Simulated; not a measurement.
Band-structure calculation, with input and output: ZnPt

System: ZnPt (P6₃mc, 4 atoms in the cell).
Method: DFT with r2SCAN, PAW plane waves, no spin polarisation.

The structure is a generated one, with these elements put on the sites of a known structure type; it need not be a known phase. Figures and captions count atoms from 1; the log counts them from 0 in places.

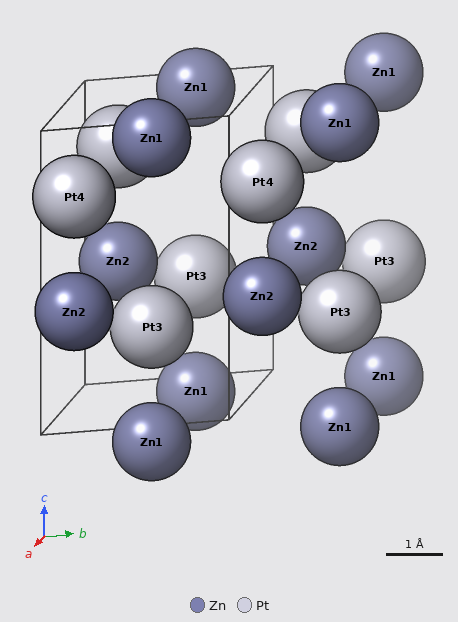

Figure 1. The structure as given in the input (spheres-only view of the cell of the calculation, set on other vectors, repeated 2 × 2 × 1, seen slightly off an axis; atoms are numbered from 1 in the order of the input).

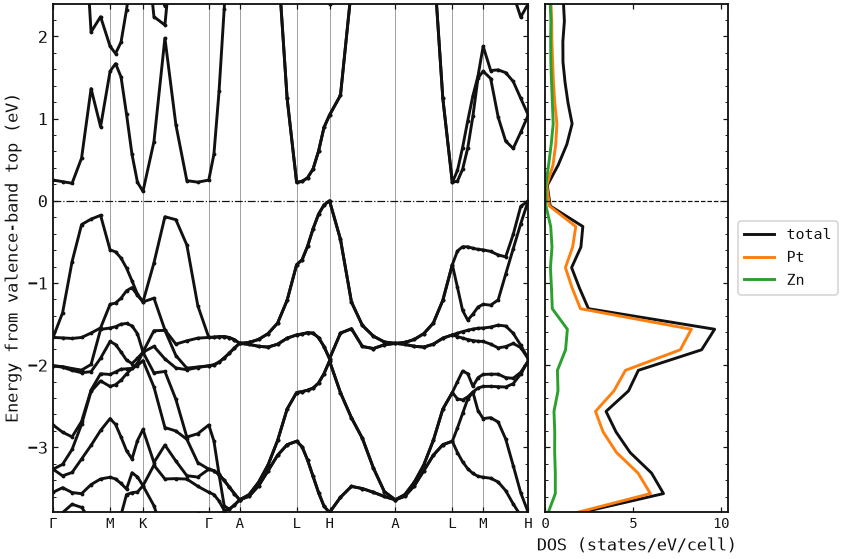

Figure 2. Band structure along Γ–M–K–Γ–A–L–H–A–L–M–H and density of states (projected on Löwdin-orthogonalised atomic shells), with energies from the valence-band top. There is a gap of 0.11 eV on this path, indirect, from H to K.

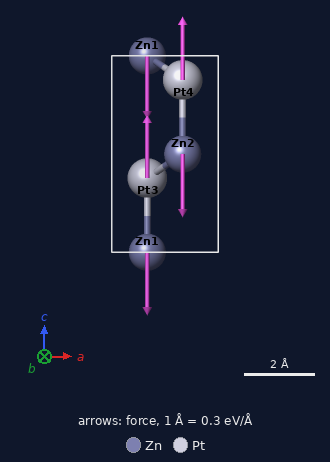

Figure 3. Forces on the atoms as pink arrows (ball-and-stick view of the cell of the calculation, set on other vectors, along the b axis; atoms are numbered from 1 in the order of the input). The largest act on Pt3, Pt4 (0.55 eV/Å); Zn1, Zn2 (0.55 eV/Å). The geometry is not a stationary point of this energy.

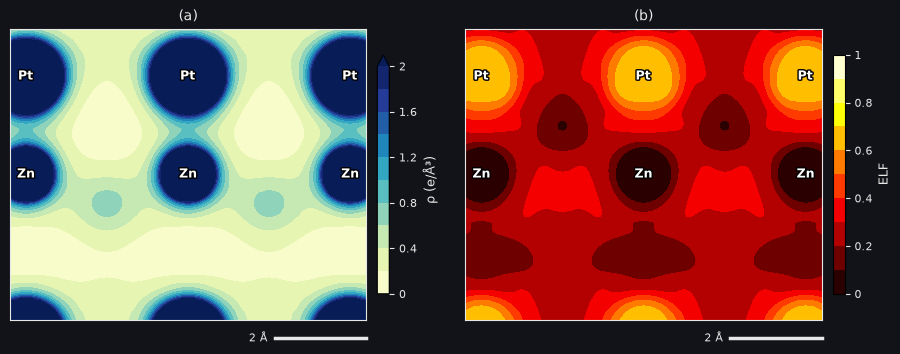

Figure 4. (a) valence charge density (pseudo); (b) electron localisation function on the (010) plane of the conventional cell. The section cuts through Zn and Pt sites. Zn–Pt (2.14 Å): ρ is about 0.89 e/Å³ halfway; the ELF is about 0.35 at the midpoint; no localised pair between them. Away from the nuclei the density in this plane falls to 0.08 e/Å³ at its lowest. The strong features right at Pt lie inside the PAW spheres (semicore, d or f shells) and say nothing about bonding. In a PAW calculation such maps are meaningful between the atoms, not at the nuclei.

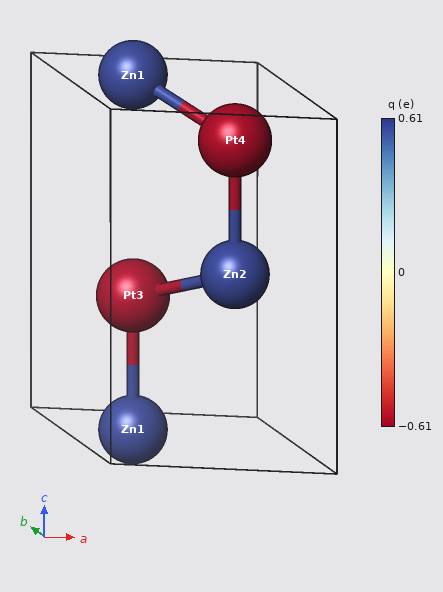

Figure 5. Bader charges, as the colour of each atom (ball-and-stick view of the cell of the calculation, set on other vectors, seen slightly off an axis; atoms are numbered from 1 in the order of the input). By element: Zn +0.58 and Pt −0.58 e.

These pictures come from the run below.

### The input
```yaml
crystal:
  lattice:
    - [1.773151, 3.071186, 0.0]
    - [-1.773151, 3.071186, 0.0]
    - [0.0, 0.0, 5.676284]
  atoms:
    - { symbol: Zn, position: [0.33333, 0.33334, 0.0] }
    - { symbol: Zn, position: [0.66666, 0.66667, 0.5] }
    - { symbol: Pt, position: [0.33333, 0.33334, 0.3778] }
    - { symbol: Pt, position: [0.66666, 0.66667, 0.8778] }
  symmetry: { tolerance: 0.0003 }
kpoints:
  mp_grid: { grid: [11, 11, 6], shift: [0, 0, 0] }
  band_path:
    path:
      - [0.0, 0.0, 0.0]
      - [0.5, 0.0, 0.0]
      - [0.66666667, 0.33333333, 0.0]
      - [0.0, 0.0, 0.0]
      - [0.0, 0.0, 0.5]
      - [0.5, 0.0, 0.5]
      - [0.66666667, 0.33333333, 0.5]
      - [0.0, 0.0, 0.5]
      - [0.5, 0.0, 0.5]
      - [0.5, 0.0, 0.0]
      - [0.66666667, 0.33333333, 0.5]
    npoints: 6
magnetization:
  spin_polarized: false
scf:
  occupations: { method: fermi_dirac }
  lower_state_search: "off"
  max_iter: 200
hamiltonian:
  pseudopotentials: { kind: paw }
  xc: r2scan
basis:
  ecutwfc: 500
  fft_grid_basis: typed
output:
  forces: true
  stress: true
  eigenvalues: true
  bader: true
  populations: true
  elf: true
  write_potential: true
  volumetric_format: npy
  dos:
    e_range: [-12, 8]
    de: 0.05
    projected: { site_lists: { Pt: [Pt], Zn: [Zn] } }
  write_density: true
checkpoint:
  read: saved_state
```

Command:
```bash
dft run input.yaml --threads 1 --pin off --max-ram 2560MiB --backend cpu --events-out ev --progress --plain --runs-dir out
```

### Output
```
Warning: the atoms were moved onto the symmetric positions of the space group found under crystal.symmetry.tolerance 3.0e-4 (fractional; no operation is sought that the atoms, as they stand in a round, miss by more than twice it, and no atom is moved by as much as it), and the run uses the moved positions. Before a round's move an operation carried an atom to 1.77e-5 Å from where it should land, the largest such distance. Atom 0 (counting from 0) moved farthest, by 2.05e-5 Å; the longest move in fractions of the cell, of whichever atom, is 0.02 of the tolerance, in 1 round. To run the atoms as typed, lower crystal.symmetry.tolerance until the operations that they miss are no longer found, or set crystal.symmetry.detect: false (a key that needs symmetry detection or time reversal refuses this as the deck is read). The positions used, in the order of the run's atom list: position: [0.3333333333333333, 0.33333333333333337, 0.0]; position: [0.6666666666666666, 0.6666666666666666, 0.5]; position: [0.3333333333333333, 0.33333333333333337, 0.3778]; position: [0.6666666666666666, 0.6666666666666666, 0.8778]; The lattice was moved too: crystal.lattice keeps the space group found at crystal.symmetry.tolerance 3.0e-4 only nearly: the operation that it misses by the most changes a squared length by the fraction 9.14e-7. The run uses the lattice that is a stretch of the typed one, with no rotation, onto the one that keeps every operation to a double's rounding (on a very oblique basis the stretch itself rounds by more); the deck's lattice vector that moved farthest moved by 9.36e-7 Å. To run the lattice as typed, set crystal.symmetry.tolerance under 9.14e-7, the least fraction by which an operation that the lattice misses changes a squared length (the same key also sets how far an atom may lie from its image, so lowering it can lose operations that the atoms keep only within it), or set crystal.symmetry.detect: false, as for the atoms. crystal.lattice made exact, in Å and degrees: [[1.7731505319157668, 3.071186810745888, 0.0], [-1.7731505319157668, 3.071186810745888, 0.0], [0.0, 0.0, 5.676284]]. Pasted over the deck's crystal.lattice, beside positions in fractional coordinates, it runs the same cell (given as lengths and angles, that cell in the form's own orientation, a rigid turn of the misfit's size from the one run here, for which a checkpoint.post_process_only pass over this run's state can be refused: where this run relaxes nothing, give such a pass this deck's own crystal.lattice, as typed; behind a relaxation, as crystal.lattice, the state's own cell, identity.cell in its checkpoint.json), and a matrix so pasted ends this notice, except on a very skew basis of the lattice, where the rounding of the pasted numbers themselves can read as a misfit: the cell is then moved again, and that move is told again. The lattice as run is in this notice's lattice.as_run_ang field (Run.prep()["deck_notices"] in Python, the deck_notice line of an events file, deck_notices of dft run --dry-run=json, or deck_notices in record.json in the deck's checkpoint.write directory).
Engine: dft, x86_64-unknown-linux-gnu
Pseudopotentials: kind: paw
Pseudopotential: Zn, paw, valence charge 12, recommended cutoff 500 eV (meta_gga), Zn.paw
Pseudopotential: Pt, paw, valence charge 18, recommended cutoff 500 eV (meta_gga), Pt.paw
Functional definition: r2SCAN
  parameter k0 = 0.174
  parameter k1 = 0.065
  parameter a1 = 4.9479
  exchange = r2scan_x(k0 = k0, k1 = k1, a1 = a1)
  correlation = r2scan_c
Crystal: 4 atoms, lattice volume = 61.822 Å³
Basis set: ecut = 500 eV, 1581 PW (Γ), exchange–correlation on 108×108×180 points (64 copies of the dense FFT grid, shifted against one another)
Bands: 36, of which v1, the nominal top of the filled ones, is band 30 counted from 1 (29 counted from 0)
Symmetry: 12 space group operations
Space group: P63mc (ITA 186), of the structure as read, at distance tolerance 1.2e-3 Å
k-points: 64 of 726 (time reversal used)
Non-local potential: Zn, projectors of the file, l = 0: 2, l = 1: 2, l = 2: 3, l = 3: 1
Non-local potential: Pt, projectors of the file, l = 0: 3, l = 1: 2, l = 2: 2, l = 3: 1
PAW form: soft (Blöchl's): semilocal exchange-correlation on the pseudo side does not see the compensation charge
PAW frozen core: Zn, regenerated for the run's functional (the file was generated under x = pbe(κ = 0.804, μ = 0.2195149727645171), c = pbe(β = 0.06672455060314922))
PAW frozen core: Pt, regenerated for the run's functional (the file was generated under x = pbe(κ = 0.804, μ = 0.2195149727645171), c = pbe(β = 0.06672455060314922))
PAW one-centre angular grid: Zn, 590 points (default); XC on 261 of its mesh's 2673 points in the sphere
PAW one-centre angular grid: Pt, 590 points (default); XC on 160 Gauss nodes
Initial density: read from a saved state, or passed on in memory by an earlier SCF of this step, an earlier step, the calling program or the single point that the run made first
Initial wavefunctions: pseudopotential atomic-orbital guess
Functional: x = r2scan, c = r2scan; τ floored in thin density (d = 2e-4 eV/Å³)
iter 1 solved again at ethr=1.04e-6 eV; its pass at ethr=3.10e-3 eV (dr2=6.26e-4 eV) is discarded
SCF iter   1: F=-31719.792513 eV  HF=-31719.788321 eV  |F-HF|=4.19e-3  |Δ(HF+E_count)|=         —  Δρ=1.24e-3  dr2=3.96e-4  dr2_τ=2.48e-3  ethr=1.04e-6  ⟨swp⟩=3.1  Hψ=15189  notcnv=0
preconditioner: auto → LDOS  [metal: Δε(μ)=0.167 eV  Ē_g=10.770 eV  σ=0.100 eV  W_gap=0.39  n_scr=22 (ndim 8)  ℏωp=31.3 eV  f_vac=0.010  D(μ)=0.77/eV (n_scr^D=2)  β→1.0]
SCF iter   2: F=-31719.792913 eV  HF=-31719.793261 eV  |F-HF|=3.48e-4  |Δ(HF+E_count)|=   4.94e-3  Δρ=7.67e-4  dr2=3.25e-4  dr2_τ=2.38e-5  ethr=6.60e-7  ⟨swp⟩=2.0  Hψ=4736  notcnv=0
SCF iter   3: F=-31719.793139 eV  HF=-31719.793147 eV  |F-HF|=7.35e-6  |Δ(HF+E_count)|=   1.15e-4  Δρ=2.23e-4  dr2=1.44e-5  dr2_τ=1.23e-6  ethr=5.41e-7  ⟨swp⟩=2.0  Hψ=3970  notcnv=0
SCF iter   4: F=-31719.793153 eV  HF=-31719.793153 eV  |F-HF|=2.54e-7  |Δ(HF+E_count)|=   6.13e-6  Δρ=7.89e-5  dr2=1.91e-6  dr2_τ=2.81e-7  ethr=2.41e-8  ⟨swp⟩=2.0  Hψ=3752  notcnv=0
SCF iter   5: F=-31719.793154 eV  HF=-31719.793154 eV  |F-HF|=1.26e-7  |Δ(HF+E_count)|=   1.04e-6  Δρ=1.95e-5  dr2=1.04e-7  dr2_τ=2.47e-8  ethr=3.19e-9  ⟨swp⟩=2.0  Hψ=3835  notcnv=0
SCF iter   6: F=-31719.793154 eV  HF=-31719.793154 eV  |F-HF|=8.40e-9  |Δ(HF+E_count)|=   1.71e-7  Δρ=6.30e-6  dr2=1.42e-8  dr2_τ=2.57e-9  ethr=1.67e-10  ⟨swp⟩=8.2  Hψ=15641  notcnv=0
SCF 1 converged in 6 iterations: F = -31719.793154 eV  dr2 = 1.42e-8
  greatest PAW one-centre occupation: 1.000 electrons in one spin orbital (limit 2), on the Pt atom at site 3 (counted from 0), in its partial waves of l = 0
NSCF: frozen V_eff on 61 k-points
SCF converged after 6 iterations
Free energy (F): -31719.793154 eV
Harris-Foulkes:  -31719.793154 eV  (|F-HF|=8.40e-9)
Internal energy: -31719.765658 eV  (E = F + TS)
E sigma→0 (E₀):  -31719.779406 eV
Entropy (-TS):   -0.027496 eV (-6.874 meV/atom)
Fermi energy:    15.776294 eV
--- Per-component energies (eV) ---
  E_band       = -335.912144
  E_kinetic    = 1569.324489
  E_local      = -7254.434739  (includes V_loc(G=0)·N_el)
  E_nonlocal   = 1640.935677
  E_hartree    = 2931.528992
  E_xc         = -760.560057
  E_vxc        = -800.418872  (∫ρ·V_xc dr)
  E_paw        = -22654.035775  (= ΣΔE_a)
  E_vpaw       = -1405.188817  (= ΣTr[D̂ρ^β])
  E_aug_tail   = 0.000171  (compensation charges beyond the density's cutoff)
  E_vtau       = 50.800460  (kinetic-family band-sum trace: ∫τ·v_τ [+ j·A + Jᵃ·Aᵃ] dr)
  E_ewald      = -7191.696191
  E_core_change = -0.828226  (= ΣΔE_core)
  E_smearing   = -0.027496  (= −TS)
  E_closure    = -0.000000  (closes the sum)
  Σ components = -31719.793154   (vs F -31719.793154, Δ=0.00e0)
--- Forces (eV/Å), atoms counted from 1 ---
  atom   1  Zn     0.00000000     0.00000000    -0.55005067
  atom   2  Zn    -0.00000000    -0.00000000    -0.55005067
  atom   3  Pt    -0.00000000     0.00000000     0.55005730
  atom   4  Pt     0.00000000    -0.00000000     0.55005730
  max |Σ_I F_I| component: 1.33e-5 eV/Å
--- Stress (GPa, compression-positive) ---
       66.522259      -0.000000       0.000000
        0.000000      66.522259       0.000000
        0.000000      -0.000000      67.886936
  P = ⅓ Tr σ = 66.9772 GPa (669.772 kbar)
--- Band table (eV; the first three rows and the last of 64) ---
  k-point 0: bands = ["-84.1498", "-84.1483", "-37.9776", "-37.9446", "-37.9274", "-37.9274", "-37.9227", "-37.9227", "6.1440", "7.6574", "7.6574", "7.7440", "7.7699", "7.7699", "7.9004", "8.1569", "8.1569", "8.2291", "8.2291", "8.9253", "11.8569", "11.8569", "12.1422", "12.4232", "12.4232", "12.9613", "13.6815", "13.6815", "14.0260", "14.0260", "15.9417", "24.7643", "24.7643", "26.2265", "28.1795", "28.4126"]
  k-point 1: bands = ["-84.1497", "-84.1484", "-37.9754", "-37.9468", "-37.9271", "-37.9271", "-37.9230", "-37.9230", "6.2999", "7.6930", "7.6930", "7.7370", "7.7915", "7.7915", "7.9152", "8.1318", "8.1318", "8.1938", "8.1938", "8.8081", "11.8754", "11.8754", "12.0368", "12.3568", "12.3568", "12.3603", "13.7261", "13.7261", "14.0348", "14.0348", "17.0239", "24.9272", "24.9272", "25.9534", "27.7551", "27.9277"]
  k-point 2: bands = ["-84.1494", "-84.1486", "-37.9694", "-37.9529", "-37.9263", "-37.9263", "-37.9239", "-37.9239", "6.7369", "7.6654", "7.7876", "7.7876", "7.8481", "7.8481", "7.9624", "8.0675", "8.0675", "8.1004", "8.1004", "8.4395", "11.7159", "11.7915", "11.9371", "11.9371", "12.2057", "12.2057", "13.8359", "13.8359", "14.0251", "14.0251", "19.1603", "24.2539", "25.4186", "25.4186", "26.8884", "27.2552"]
  k-point 63: bands = ["-84.1481", "-84.1481", "-37.9632", "-37.9632", "-37.9387", "-37.9387", "-37.9353", "-37.9353", "7.4844", "7.4844", "7.7884", "7.7884", "7.8674", "7.8674", "8.1630", "8.1630", "8.1988", "8.1988", "10.0403", "10.0403", "11.4248", "11.4248", "11.9854", "11.9854", "13.5736", "13.5736", "13.9273", "13.9273", "15.6308", "15.6308", "16.5582", "16.5582", "18.4621", "18.4621", "23.5114", "23.5114"]
--- Löwdin populations: 4 sites ---
  site symbol       q [e]
     0     Zn     10.9662
     1     Zn     10.9662
     2     Pt     18.7497
     3     Pt     18.7497
  spilling = 0.009469 (of n_electrons = 60.000000)
--- Bader charges: 4 sites ---
  site symbol  charge [e]  shift [e]
     0     Zn      0.5770     0.0261
     1     Zn      0.5769     0.0261
     2     Pt     -0.5769     0.0261
     3     Pt     -0.5770     0.0261
  estimated error of the sums over rays = 5.8e-4 e
```

### Summary

```csv
quantity,value
outcome,converged
space group (tolerance 0.01 Å),P6₃mc (186)
electrons treated,60
free energy,−31719.7932 eV
Fermi energy,15.776 eV
pressure,66.98 GPa
electronic character,gap of 0.11 eV
largest force (length of the vector),0.550 eV/Å
hardware,"1 thread of an x86-64 CPU, shared host"
wall time,56 s
peak memory,0.55 GiB
```

### Notes

Warnings of the run: the structure was made exactly symmetric. Spin–orbit coupling is left out, which matters for Pt. The cell is under a pressure of 67 GPa at this level, so it is not at its equilibrium volume.
